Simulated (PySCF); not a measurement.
## Run report: Al3H9, energy and gradient calculation

The run: energy and gradient calculation of Al3H9. Method and program: B3LYP/6-31G*, RKS (PySCF 2.14.0).

The geometry comes from this level: GFN2-xTB.

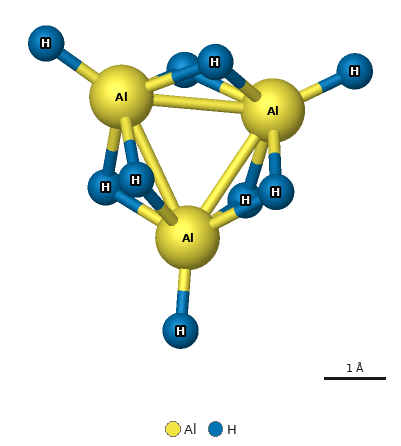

Figure 1. The input geometry (ball-and-stick view, seen at a tilt). Sticks mark near contacts. Bond lengths as drawn: Al–Al 2.58 Å and Al–H 1.55 to 1.83 Å.

### Input (run.py)
```python
import pyscf.grad
from pyscf import gto, dft

mol = gto.M(
    atom='''
Al    -1.323526     1.843976    -1.663224
H     -2.706145     3.756473    -3.387277
H     -1.677019     2.340312     1.735562
H      1.858111     2.740311    -0.652144
Al     1.426063     0.904706     2.245656
H      2.988281    -1.506811     0.335407
H      2.902241     1.852820     4.583115
H     -0.532846    -1.897795     2.732355
Al    -0.102385    -2.749192    -0.585891
H     -0.202749    -5.606383    -1.193929
H     -3.079706    -1.034417    -0.883352
H      0.449660    -0.644000    -3.266297
''',
    max_memory=1860,
    unit='bohr',
    basis='6-31g*',
    verbose=3,
)

mf = dft.RKS(mol, xc='b3lyp')
mf.grids.level = 5
mf.conv_tol = 1e-10
mf.kernel()
if not mf.converged:
    mf = mf.newton().run(mf.mo_coeff, mf.mo_occ)

e_tot = mf.e_tot
print(f'total energy: {e_tot:.8f} hartree')
grad = mf.Gradients().kernel()
mf.analyze()
```

Launched with:
```bash
OMP_NUM_THREADS=1 python run.py
```

### The program's output
```
converged SCF energy = -732.632586516226
total energy: -732.63258652 hartree
--------------- RKS gradients ---------------
         x                y                z
0 Al    -0.0027712640     0.0039028003    -0.0035581480
1 H     0.0028272904    -0.0038569190     0.0035213538
2 H    -0.0053316350     0.0048211844     0.0048658276
3 H     0.0056538875     0.0061399230    -0.0024349707
4 Al     0.0027354957     0.0016200656     0.0044280449
5 H     0.0078448439    -0.0031057531    -0.0003852082
6 H    -0.0030068473    -0.0018917959    -0.0047853942
7 H    -0.0024981653    -0.0042334818     0.0068572792
8 Al    -0.0000306532    -0.0054775117    -0.0012418994
9 H     0.0001222733     0.0057633409     0.0013068168
10 H    -0.0080222895    -0.0023593080    -0.0008507649
11 H     0.0024771845    -0.0013228918    -0.0077216372
----------------------------------------------
**** MO energy ****
MO #1   energy= -56.0722490571571  occ= 2
MO #2   energy= -56.0720414979173  occ= 2
MO #3   energy= -56.072009583519   occ= 2
MO #4   energy= -4.16510752763882  occ= 2
MO #5   energy= -4.16492756259958  occ= 2
MO #6   energy= -4.16487935763857  occ= 2
MO #7   energy= -2.71846997679314  occ= 2
MO #8   energy= -2.71832836556905  occ= 2
MO #9   energy= -2.71797176247998  occ= 2
MO #10  energy= -2.71764599697655  occ= 2
MO #11  energy= -2.71745219044358  occ= 2
MO #12  energy= -2.71740291219669  occ= 2
MO #13  energy= -2.71738447582375  occ= 2
MO #14  energy= -2.71660032376278  occ= 2
MO #15  energy= -2.71648875505409  occ= 2
MO #16  energy= -0.565809014997347 occ= 2
MO #17  energy= -0.436501272343317 occ= 2
MO #18  energy= -0.436322950551567 occ= 2
MO #19  energy= -0.387448487105908 occ= 2
MO #20  energy= -0.346170204812848 occ= 2
MO #21  energy= -0.344829809560162 occ= 2
MO #22  energy= -0.344619175486083 occ= 2
MO #23  energy= -0.277632817626871 occ= 2
MO #24  energy= -0.277471211653385 occ= 2
MO #25  energy= -0.0598489696565416 occ= 0
MO #26  energy= -0.034834620941227 occ= 0
MO #27  energy= -0.0346401619905342 occ= 0
MO #28  energy= 0.0136093546485882 occ= 0
MO #29  energy= 0.0137861772694368 occ= 0
MO #30  energy= 0.0148029502001452 occ= 0
MO #31  energy= 0.0622021223372822 occ= 0
MO #32  energy= 0.0659688630927526 occ= 0
MO #33  energy= 0.0661819529855065 occ= 0
MO #34  energy= 0.0944332370242953 occ= 0
MO #35  energy= 0.0945238355150324 occ= 0
MO #36  energy= 0.0977270163438526 occ= 0
MO #37  energy= 0.155965535416971  occ= 0
MO #38  energy= 0.183765846963962  occ= 0
MO #39  energy= 0.184326885945591  occ= 0
MO #40  energy= 0.192951875283686  occ= 0
MO #41  energy= 0.19309211562748   occ= 0
MO #42  energy= 0.211199327675817  occ= 0
MO #43  energy= 0.230087912063621  occ= 0
MO #44  energy= 0.247590215449166  occ= 0
MO #45  energy= 0.271188014004546  occ= 0
MO #46  energy= 0.271233226132968  occ= 0
MO #47  energy= 0.396166445887444  occ= 0
MO #48  energy= 0.396541483444036  occ= 0
MO #49  energy= 0.437761417200837  occ= 0
MO #50  energy= 0.437878202699791  occ= 0
MO #51  energy= 0.442483258334213  occ= 0
MO #52  energy= 0.453756836832766  occ= 0
MO #53  energy= 0.504376879953684  occ= 0
MO #54  energy= 0.573153672167617  occ= 0
MO #55  energy= 0.574594778898659  occ= 0
MO #56  energy= 0.574975019032961  occ= 0
MO #57  energy= 0.585090229780649  occ= 0
MO #58  energy= 0.585501341457705  occ= 0
MO #59  energy= 0.618147776935351  occ= 0
MO #60  energy= 0.618491159075982  occ= 0
MO #61  energy= 0.750779235134345  occ= 0
MO #62  energy= 0.751301029835928  occ= 0
MO #63  energy= 0.783860478915616  occ= 0
MO #64  energy= 0.957232540130623  occ= 0
MO #65  energy= 0.995023963027248  occ= 0
MO #66  energy= 0.995178920693672  occ= 0
MO #67  energy= 1.08670283917766   occ= 0
MO #68  energy= 1.08721942444396   occ= 0
MO #69  energy= 1.09712573616633   occ= 0
MO #70  energy= 1.11635557278906   occ= 0
MO #71  energy= 1.17576220259938   occ= 0
MO #72  energy= 1.17600159565162   occ= 0
 ** Mulliken atomic charges  **
charge of    0Al =      0.38086
charge of    1H =     -0.08977
charge of    2H =     -0.14462
charge of    3H =     -0.14536
charge of    4Al =      0.38003
charge of    5H =     -0.14516
charge of    6H =     -0.08996
charge of    7H =     -0.14544
charge of    8Al =      0.38056
charge of    9H =     -0.08983
charge of   10H =     -0.14582
charge of   11H =     -0.14550
Dipole moment(X, Y, Z, Debye): -0.00113, -0.00073, -0.01173
```

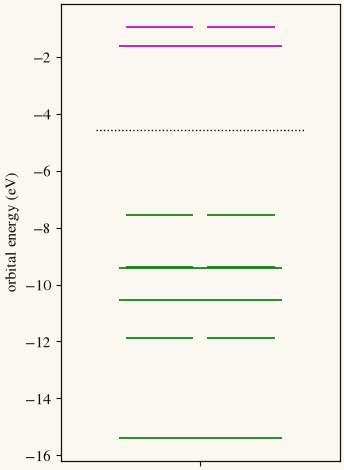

Figure 2. Orbital energies near the frontier; the dotted line parts filled from empty levels, and levels within 0.02 eV of each other stand side by side. Highest filled −7.55 eV, lowest empty −1.63 eV, 5.92 eV apart.

### Summary

| quantity | value |
| --- | --- |
| outcome | converged |
| total energy | −732.632587 hartree |
| basis functions | 72 |
| largest force | 0.447 eV/Å |
| HOMO | −7.55 eV |
| LUMO | −1.63 eV |
| dipole moment | 0.01 D |
| hardware | 1 thread of Arm Neoverse V1, 24 GiB of memory available, shared host |
| wall time | 35 s |
| peak memory | 0.71 GiB |
